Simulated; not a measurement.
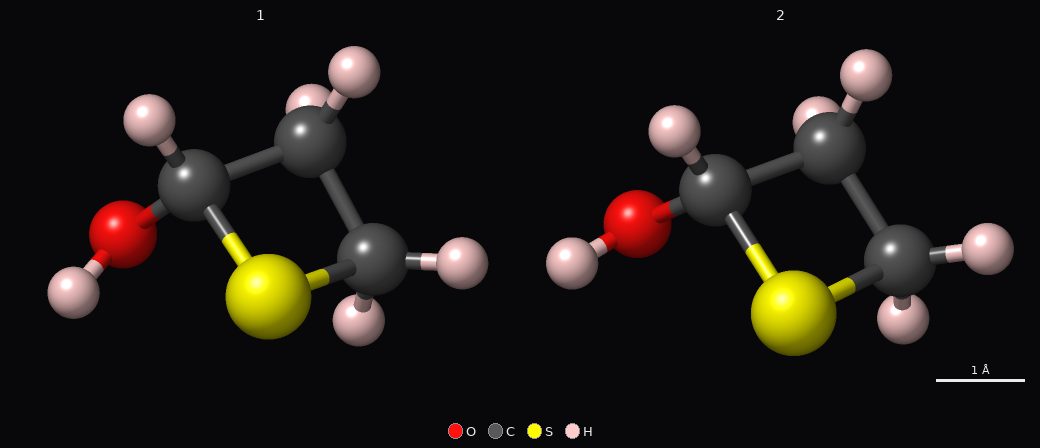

Two geometries of C3H6OS, drawn at one scale. One is the start of a relaxation, the other its converged end. The picture is a ball-and-stick view, seen face on.

Level of theory: RKS B3LYP-D4/6-31G* in the program. (no spin polarisation; force threshold 0.015 eV/Å; at most 40 steps)

### Which one is relaxed?

Structure 2 is the relaxed one. The run was meant to prepare an end point of a later path (torsion) calculation, from a guessed geometry; whether the relaxed structure still is that end point isn't judged here. After 8 geometry steps the energy has fallen by 51.9 kJ/mol. The largest force component goes from 3 to 0.0055 eV/Å. The largest move after the best rigid fit is that of an H atom, 0.43 Å. By element the largest moves are H 0.43 Å, S 0.20 Å, O 0.14 Å, C 0.08 Å. Near-neighbour distances that change, for instance: C–S 1.803 → 1.882 Å, C–H 1.169 → 1.094 Å, C–H 1.036 → 1.095 Å, H–O 1.027 → 0.970 Å. Among the angles between lasting bonds that change: C–C–H 121.6° → 116.0°, C–O–H 103.1° → 108.5°, C–C–H 117.7° → 112.6°. Cost: 37 s on 1 thread of Intel(R) Xeon(R) Platinum 8375C CPU @ 2.90GHz (Ice Lake), with other jobs on the host, peak memory 0.21 GiB.
